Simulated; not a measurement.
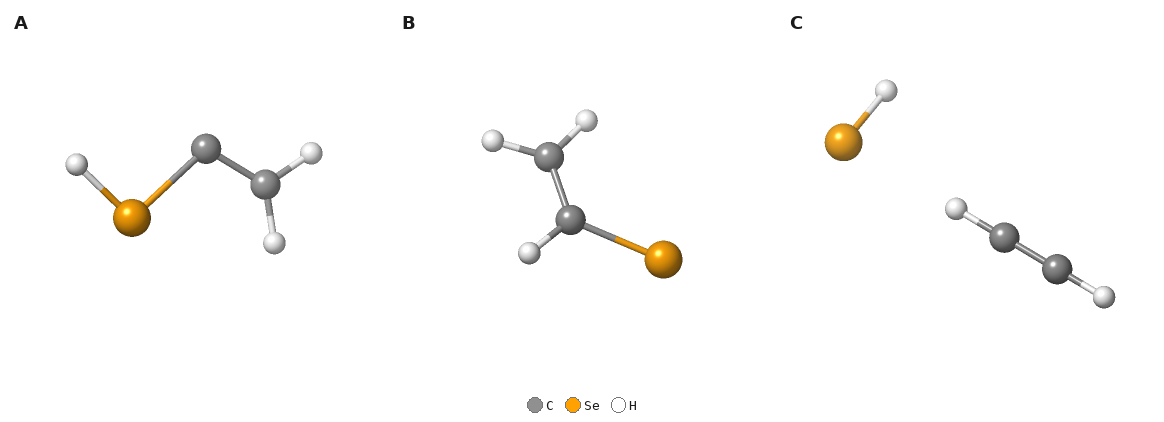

3 stationary structures of one formula. Charge −1, singlet. Geometries: PBE0-D4/def2-TZVPD. Electronic energies: PBE-D4/def2-TZVPPD, without zero-point energy. No frequency run is at hand to confirm each as a minimum.

**Which structure is the most stable?**

B is lowest (Cs); C lies 34.7 kcal/mol above it, A lies 48.0 kcal/mol above it (Cs).

Time and hardware: 3 timed runs behind this (PBE-D4/def2-TZVPPD; inputs of 6 atoms) needed 1.2 to 1.5 s of wall time each, on 2 threads of AMD EPYC 9B14. The hosts were shared with other jobs. The program was a development build.
